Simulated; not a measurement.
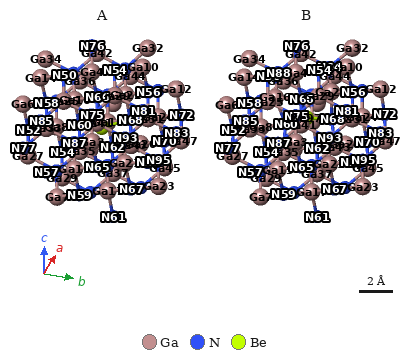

Two geometries of a defect cell of composition Ga$_{48}$N$_{48}$Be (cell charge +1), drawn at one scale. One is the start of a relaxation, the other its converged end. A ball-and-stick model of the atoms within 5.8 Å of the atom that moves most (axes of the cell of the calculation (origin shifted)), seen from a free direction.

Theory: DFT, PBEsol, PAW, plane waves. (plane-wave cutoff 420 eV; k-point mesh 1 × 1 × 1; mesh shifted by (0.25, 0.25, 0.25); collinear spin; atoms relaxed in a fixed cell; force threshold 0.03 eV/Å; at most 80 steps)

Which of the two is the end point?

Structure B is the relaxed one. The atom that moves furthest is the Be atom (0.68 Å along +c). By element the largest moves are Be 0.68 Å, Ga 0.24 Å, N 0.19 Å. The cell doesn't change. Among the contacts that change: Be–Ga 2.045 → 2.558 Å, Be–Ga 2.108 → 2.563 Å, Be–N 2.123 → 1.693 Å, Be–N 2.088 → 1.692 Å. Among the angles between lasting bonds that change: Ga–N–Be 60.2° → 86.0°, Ga–N–Be 62.5° → 86.3°, Ga–N–Be 63.7° → 86.3°. After 6 geometry steps the energy has fallen by 3.843 eV per cell of the calculation. The largest force component goes from 3.4 to 0.014 eV/Å. The run may lie on a higher electronic state than the lowest, so the end point isn't shown to be the ground-state structure.

Limits of the set-up: the cell is charged, on a uniform background, and energies carry no finite-size correction.

The PBEsol relaxation behind this (97 atoms in its input) took 19 s on one NVIDIA GB300 GPU, with 8 threads of Arm Neoverse V2. The command was `dft run in.yaml --threads 8 --pin off --max-ram 118750MiB --runs-dir r --events-out ev --progress --plain --backend cuda --devices 0,`. The host was shared, so the time is rough. The program was a development build.
